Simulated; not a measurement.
Single-point calculation, with input and output: GaSb

- system: GaSb (slab, 4 atoms in the cell)
- method: DFT PBE+D3(BJ), scalar-relativistic, plane waves, PAW, PAW set soft_1, no spin polarisation

Figures and captions count atoms from 1; the log counts them from 0 in places.

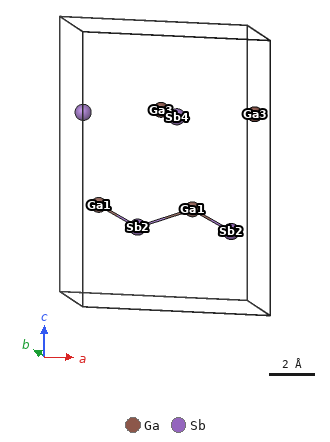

Fig. 1: The structure as given in the input (ball-and-stick view of the 2 × 1 repeat of the cell, with the vacuum cut short, seen slightly off an axis; atoms are numbered from 1 in the order of the input). Near neighbours in the crystal (not all of them lie inside the picture): Ga has 3 Sb at 2.61 Å; Sb has 3 Ga at 2.61 Å.

**Key numbers**

```tsv
quantity	value
outcome	converged
electrons treated	56
free energy	−20535.0773 eV
work function, top face	3.88 eV
work function, bottom face	4.94 eV
Fermi energy	0.061 eV
gap on the k-point mesh	0.39 eV
work function (upper face)	3.88 eV
largest force (length of the vector)	0.174 eV/Å
hardware	1 thread of Arm Neoverse V2, 24 GiB of memory available, shared host
wall time	26 s
peak memory	0.49 GiB
```

**Notes**

Warnings of the run: the exchange-correlation potential is rough where the density is thin.

**Input file**
```yaml
crystal:
  lattice:
    - [4.3491655765, 0.0, 0.0]
    - [-2.1745827882, 3.7664878745, 0.0]
    - [0.0, 0.0, 18.910290391]
  atoms:
    - { symbol: Ga, position: [0.3333333333, 0.6666666667, 0.2752546411] }
    - { symbol: Sb, position: [0.6666666667, 0.3333333333, 0.2379656741] }
    - { symbol: Ga, position: [0.8888888889, 1.2222222222, 0.5240686518] }
    - { symbol: Sb, position: [1.2222222222, 0.8888888889, 0.4867796848] }
basis:
  ecutwfc: 420
kpoints:
  mp_grid: { grid: [6, 6, 1] }
hamiltonian:
  xc: pbe
  pseudopotentials: { kind: paw, paw: { folder: soft_1 } }
  dispersion: d3bj
scf:
  occupations: { method: gaussian, width: 0.05 }
output:
  forces: true
  eigenvalues: true
  write_density: true
  write_potential: true
  elf: true
  volumetric_format: npy
efield:
  axis: 3
  dipole_correction: true
  ramp_width: 0.04
```

Launch command:
```bash
dft run input.yaml --threads 1 --pin off --max-ram 3072MiB --backend cpu --events-out ev --progress --plain --runs-dir out
```

**Output**
```
Engine: dft, aarch64-unknown-linux-gnu
Pseudopotentials: kind: paw
Pseudopotential: Ga, paw, valence charge 13, recommended cutoff 420 eV (normal), [file]
Pseudopotential: Sb, paw, valence charge 15, recommended cutoff 420 eV (normal), [file]
Functional definition: PBE
  parameter kappa = 0.804
  parameter beta = 0.06672455060314922
  exchange = pbe_x(kappa = kappa, mu = beta*pi^2/3)
  correlation = pbe_c(beta = beta)
Crystal: 4 atoms, lattice volume = 309.771 Å³
Basis set: ecut = 420 eV, 6069 PW (Γ), exchange–correlation on 60×60×256 points (8 copies of the dense FFT grid, shifted against one another)
Bands: 34, of which v1, the nominal top of the filled ones, is band 28 counted from 1 (27 counted from 0)
Symmetry: 1 space group operations
Space group: P1 (ITA 1), of the structure as read, at distance tolerance 6.8e-5 Å
k-points: 20 of 36 (time reversal used)
Non-local potential: Ga, projectors of the file, l = 0: 2, l = 1: 2, l = 2: 3, l = 3: 1
Non-local potential: Sb, projectors of the file, l = 0: 2, l = 1: 2, l = 2: 2, l = 3: 1
PAW form: soft (Blöchl's): semilocal exchange-correlation on the pseudo side does not see the compensation charge
PAW one-centre angular grid: Ga, 590 points (default); XC on 64 Gauss nodes
PAW one-centre angular grid: Sb, 590 points (default); XC on 64 Gauss nodes
Initial density: superposition of atomic densities (neutral atoms: chi_scale 0, normalization atom)
Initial wavefunctions: pseudopotential atomic-orbital guess
Functional: x = pbe(κ = 0.804, μ = 0.2195149727645171), c = pbe(β = 0.06672455060314922)
iter 1 solved again at ethr=2.06e-3 eV; its pass at ethr=3.10e-3 eV (dr2=1.15e0 eV) is discarded
SCF iter   1: F=—  HF=-20535.304572 eV  |F-HF|=—  |Δ(HF+E_count)|=         —  Δρ=1.68e-2  dr2=1.16e0  ethr=2.06e-3  p=-0.000 e·Å  D=-5.63e-6 V/Å  ΔV_dip=0.00 eV  dr2_dipole=1.09e-1  V_vac-E_F(+/−)=5.46/5.46 eV  ⟨swp⟩=1.0  Hψ=3792  notcnv=0
efield: sawtooth ramp at fractional position 0.8610 (placed from the atoms, in the widest stretch of the axis that holds none; the zero of the levels goes with the place), width 0.0400; the density the first Hamiltonian is built on has a dipole p = -0.000 e·Å; the dipole correction subtracts the counter field D = -5.63e-6 V/Å, which shifts the + side's vacuum level by +0.00 eV against the − side's; the planar-averaged density in the ramp window peaks in size at 5.3e-6 e/Å³
preconditioner: auto → Resta (q_TF=auto, 2.052 Å⁻¹)  ε∞=1.9  [insulator: Δε(μ)=0.795 eV  Ē_g=13.036 eV  σ=0.050 eV  W_gap=1.00  n_scr=54 (ndim 8)  ℏωp=12.7 eV  f_vac=0.513  D(μ)=0.00/eV (n_scr^D=0)  ε∞_Penn≈1.9  vacuum switching on, ρ_ref=1.2e-2 e/Å³]
SCF iter   2: F=—  HF=-20535.155301 eV  |F-HF|=—  |Δ(HF+E_count)|=   1.49e-1  Δρ=9.16e-3  dr2=6.24e-1  ethr=2.06e-3  p=0.177 e·Å  D=1.03e-1 V/Å  ΔV_dip=-1.96 eV  dr2_dipole=2.63e-1  V_vac-E_F(+/−)=3.85/5.80 eV  ⟨swp⟩=3.9  Hψ=1815  notcnv=0  defer=31
preconditioner: auto → LDOS  [insulator: Δε(μ)=0.251 eV  Ē_g=13.267 eV  σ=0.050 eV  W_gap=0.63  n_scr=54 (ndim 8)  ℏωp=12.7 eV  f_vac=0.519  D(μ)=1.86/eV (n_scr^D=6)  ε∞_Penn≈1.9  β→1.0]
SCF iter   3: F=—  HF=-20535.081311 eV  |F-HF|=—  |Δ(HF+E_count)|=   7.40e-2  Δρ=3.40e-3  dr2=5.70e-2  ethr=1.11e-3  p=0.098 e·Å  D=5.74e-2 V/Å  ΔV_dip=-1.09 eV  dr2_dipole=8.39e-4  V_vac-E_F(+/−)=4.06/5.15 eV  ⟨swp⟩=3.0  Hψ=1100  notcnv=0  defer=33
SCF iter   4: F=—  HF=-20535.095261 eV  |F-HF|=—  |Δ(HF+E_count)|=   1.39e-2  Δρ=2.35e-3  dr2=9.79e-2  ethr=1.02e-4  p=0.090 e·Å  D=5.25e-2 V/Å  ΔV_dip=-0.99 eV  dr2_dipole=2.51e-4  V_vac-E_F(+/−)=3.82/4.81 eV  ⟨swp⟩=3.3  Hψ=1402  notcnv=0  defer=33
SCF iter   5: F=—  HF=-20535.078579 eV  |F-HF|=—  |Δ(HF+E_count)|=   1.67e-2  Δρ=8.31e-4  dr2=5.65e-3  ethr=1.02e-4  p=0.091 e·Å  D=5.31e-2 V/Å  ΔV_dip=-1.00 eV  dr2_dipole=1.14e-4  V_vac-E_F(+/−)=3.97/4.97 eV  ⟨swp⟩=4.1  Hψ=1390  notcnv=0  defer=33
SCF iter   6: F=—  HF=-20535.077217 eV  |F-HF|=—  |Δ(HF+E_count)|=   1.36e-3  Δρ=1.50e-4  dr2=1.74e-4  ethr=1.01e-5  p=0.094 e·Å  D=5.52e-2 V/Å  ΔV_dip=-1.04 eV  dr2_dipole=2.16e-5  V_vac-E_F(+/−)=3.90/4.94 eV  ⟨swp⟩=2.5  Hψ=1031  notcnv=0  defer=33
SCF iter   7: F=—  HF=-20535.077205 eV  |F-HF|=—  |Δ(HF+E_count)|=   1.23e-5  Δρ=6.27e-5  dr2=1.38e-5  ethr=3.10e-7  p=0.096 e·Å  D=5.60e-2 V/Å  ΔV_dip=-1.06 eV  dr2_dipole=5.24e-8  V_vac-E_F(+/−)=3.88/4.94 eV  ⟨swp⟩=2.0  Hψ=1002  notcnv=0  defer=33
SCF iter   8: F=—  HF=-20535.077273 eV  |F-HF|=—  |Δ(HF+E_count)|=   6.80e-5  Δρ=1.37e-5  dr2=6.15e-7  ethr=2.47e-8  p=0.096 e·Å  D=5.60e-2 V/Å  ΔV_dip=-1.06 eV  dr2_dipole=1.09e-9  V_vac-E_F(+/−)=3.88/4.94 eV  ⟨swp⟩=2.0  Hψ=1067  notcnv=0  defer=33
SCF iter   9: F=—  HF=-20535.077273 eV  |F-HF|=—  |Δ(HF+E_count)|=   3.23e-7  Δρ=4.35e-6  dr2=1.23e-7  ethr=1.79e-10  p=0.096 e·Å  D=5.60e-2 V/Å  ΔV_dip=-1.06 eV  dr2_dipole=4.95e-8  V_vac-E_F(+/−)=3.88/4.94 eV  ⟨swp⟩=18.8  Hψ=6019  notcnv=0
SCF iter  10: F=-20535.077273 eV  HF=-20535.077273 eV  |F-HF|=5.02e-9  |Δ(HF+E_count)|=   5.62e-8  Δρ=1.60e-6  dr2=1.26e-8  ethr=1.79e-10  p=0.096 e·Å  D=5.60e-2 V/Å  ΔV_dip=-1.06 eV  dr2_dipole=2.07e-9  V_vac-E_F(+/−)=3.88/4.94 eV  ⟨swp⟩=10.4  Hψ=4639  notcnv=0
SCF 1 converged in 10 iterations: F = -20535.077273 eV  dr2 = 1.26e-8
  greatest PAW one-centre occupation: 0.995 electrons in one spin orbital (limit 2), on the Sb atom at site 3 (counted from 0), in its partial waves of l = 2
```

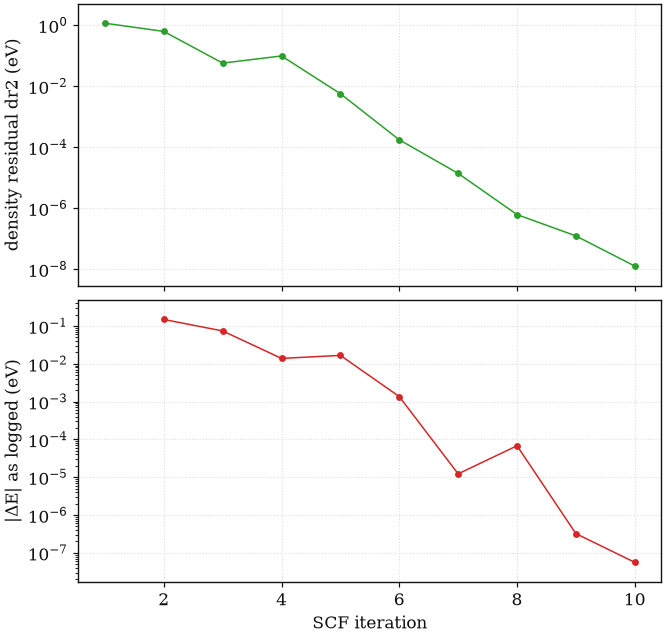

Fig. 2: Convergence of the self-consistent field: density residual dr2 and size of the energy change against the SCF iteration. The residual falls almost steadily, with no more than small rises.

```
WARN: The output density's exchange-correlation potential varies sharply where the density is thin. Do not read a vacuum level from v_tot or v_xc, or from such a field of the output density. On a cell that repeats whose density bears no net charge and no dipole along the vacuum's axis use v_es (v_loc + v_h of the components); under efield.dipole_correction with no amplitude use v_es + v_field, which holds any external_charges[].barrier, or the levels of the report's work_function block, which leave it out; under a non-zero efield.amplitude the vacuum is tilted and has no level; on a cell that repeats and bears such a dipole with no correction it is tilted too, and efield.dipole_correction with no amplitude gives each side of its ramp a level where efield: is served; in a cell that repeats whose density bears a net charge (total_charge, or a fill off its count) it is curved and has none; of a slab under crystal.periodic whose density bears no net charge use v_es, which has a level on each side, short of where the two are joined; of another it falls or rises all the way out and has none; of a slab beside external_charges read slab_vacuum_level instead, which it has where they leave it neutral. The grid or the basis barely resolves most such structure, and the values can differ between equally converged runs; as a rule a tighter scf.convergence.dr2_threshold does not remove it. Where the density itself ripples (under the LDA too) a higher basis.ecutwfc lessens it. The files hold the spikes' plane waves up to the density's cutoff. Files: v_tot_of_output_density and the like, and their columns of v_z.tsv (output.write_potential); v_xc_of_output_density and the like, and their columns of v_comp_z.tsv (output.write_potential_components). Measured: with its Gaussian average of σ = 0.25 Å subtracted twice, the exchange-correlation potential is over 0.1 eV at 18 of the grid points where the equally averaged density (valence and model cores) is under 1e-3 e/Å³, and 0.184 eV at the most among them, at an averaged density of 3.5e-8 e/Å³. The input density's (outcome.potential() and, of a run that writes arrays, v_tot and v_xc) is over 0.1 eV, so measured, at 1 points of its own thin density, 0.120 eV at the most. See output.write_potential in the manual, Limitations
SCF converged after 10 iterations
Free energy (F): -20535.077273 eV
Harris-Foulkes:  -20535.077273 eV  (|F-HF|=5.02e-9)
Internal energy: -20535.077273 eV  (E = F + TS)
E sigma→0 (E₀):  -20535.077273 eV
Fermi energy:    0.061126 eV
Dipole field:    D = 0.056060 V/Å  (p = 0.095969 e·Å, saw-weighted, corrected)
Work function:   Φ+ = 3.8818 eV   Φ− = 4.9419 eV
Levels:          The Fermi level and band energies are counted from a zero that moves with the ramp; work functions are not
--- Per-component energies (eV) ---
  E_band       = -937.131911
  E_kinetic    = 546.166288
  E_local      = -24779.156639  (includes V_loc(G=0)·N_el)
  E_nonlocal   = 590.318383
  E_hartree    = 12257.310483
  E_xc         = -321.105825
  E_vxc        = -288.824246  (∫ρ·V_xc dr)
  E_paw        = -13066.088033  (= ΣΔE_a)
  E_vpaw       = -1520.343178  (= ΣTr[D̂ρ^β])
  E_aug_tail   = -0.000105  (compensation charges beyond the density's cutoff)
  E_efield     = 0.002690  (sawtooth field / dipole correction)
  E_vefield    = 0.084441  (∫n·V_field dr)
  E_ewald      = 4238.217105
  E_disp       = -0.741620  (pairwise vdW)
  E_smearing   = -0.000000  (= −TS)
  E_closure    = -0.000000  (closes the sum)
  Σ components = -20535.077273   (vs F -20535.077273, Δ=0.00e0)
--- Forces (eV/Å), atoms counted from 1 ---
  atom   1  Ga    -0.02180526     0.01095707     0.14848602
  atom   2  Sb    -0.00328869     0.02014333     0.02790547
  atom   3  Ga    -0.01188587     0.01680786    -0.01362489
  atom   4  Sb     0.03698145    -0.04790845    -0.16275729
  max |Σ_I F_I| component: 9.32e-6 eV/Å
--- Band table (eV; the first three rows and the last of 20) ---
  k-point 0: bands = ["-28.7441", "-28.7438", "-28.7128", "-28.7075", "-28.7070", "-28.1746", "-28.1742", "-28.1373", "-28.1340", "-28.1328", "-15.2497", "-15.1942", "-15.1939", "-15.1314", "-15.1305", "-14.6924", "-14.6373", "-14.6369", "-14.5751", "-14.5748", "-10.6365", "-10.0660", "-3.4093", "-2.5086", "-0.7025", "-0.6991", "-0.1380", "-0.1349", "0.2542", "0.8087", "2.1442", "3.4774", "3.5237", "3.5882"]
  k-point 1: bands = ["-28.7443", "-28.7428", "-28.7122", "-28.7077", "-28.7071", "-28.1745", "-28.1736", "-28.1366", "-28.1341", "-28.1330", "-15.2452", "-15.1980", "-15.1943", "-15.1330", "-15.1268", "-14.6878", "-14.6411", "-14.6372", "-14.5775", "-14.5703", "-10.3911", "-9.8208", "-3.7274", "-3.1123", "-2.0994", "-1.3736", "-1.1430", "-0.5816", "1.4998", "2.0765", "2.2672", "3.4005", "3.7445", "4.2234"]
  k-point 2: bands = ["-28.7449", "-28.7408", "-28.7108", "-28.7082", "-28.7071", "-28.1750", "-28.1716", "-28.1354", "-28.1343", "-28.1332", "-15.2358", "-15.2061", "-15.1949", "-15.1378", "-15.1174", "-14.6782", "-14.6494", "-14.6377", "-14.5825", "-14.5611", "-9.7279", "-9.1584", "-5.4181", "-4.8544", "-1.9380", "-1.7817", "-1.2207", "-1.0831", "1.0067", "1.6524", "1.9983", "2.8103", "4.2683", "5.1252"]
  k-point 19: bands = ["-28.7451", "-28.7400", "-28.7101", "-28.7083", "-28.7072", "-28.1755", "-28.1703", "-28.1353", "-28.1346", "-28.1327", "-15.2295", "-15.2116", "-15.1948", "-15.1416", "-15.1121", "-14.6731", "-14.6539", "-14.6383", "-14.5847", "-14.5565", "-9.1893", "-8.6189", "-6.4254", "-5.8626", "-2.0356", "-1.4951", "-1.4606", "-0.5796", "0.5178", "1.1793", "1.6060", "2.2027", "4.9620", "5.9158"]
```

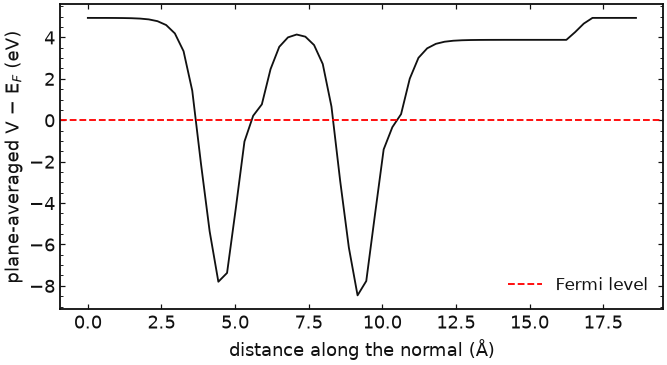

Fig. 3: Plane average of the electrostatic potential energy of an electron across the cell, from the Fermi level. The vacuum level lies 3.88 eV above the Fermi level on the upper side and 4.94 eV on the lower.

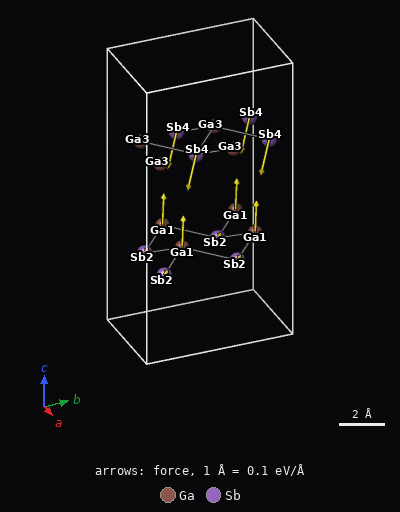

Fig. 4: Forces on the atoms as yellow arrows (ball-and-stick view of the 2 × 2 repeat of the cell, with the vacuum cut short, seen slightly off an axis; atoms are numbered from 1 in the order of the input). The largest act on Sb4 (0.17 eV/Å); Ga1 (0.15 eV/Å). The geometry is not a stationary point of this energy.

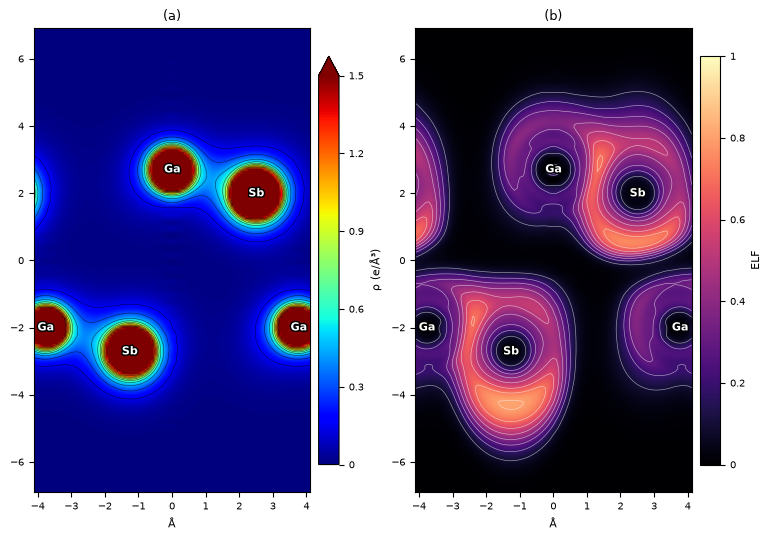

Fig. 5: (a) valence electron density; (b) electron localisation function on the (110) plane of the calculation cell, a cut from vacuum to vacuum. The section cuts through Ga and Sb sites. Ga–Sb (2.61 Å): ρ is about 0.44 e/Å³ halfway; the ELF peaks at about 0.70 between the atoms. The density dies away to nearly zero in the vacuum. The fields are those of the smooth PAW valence density.

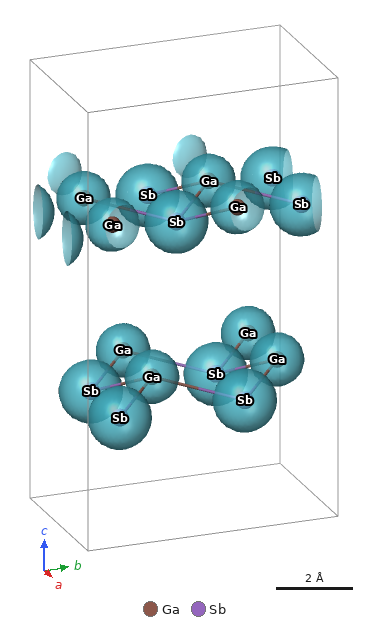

Fig. 6: Isosurface of the valence electron density at 1 e/Å³ (cyan), seen slightly off an axis. Sticks mark near contacts. At this value the density breaks into separate islands; it holds about 65 % of the electrons treated as valence (semicore included). It is pinched off along the Ga–Sb (2.61 Å) contacts. On the grid the lowest density along these lines, outside the cores, is 0.43 e/Å³ (Ga–Sb, 2.61 Å).
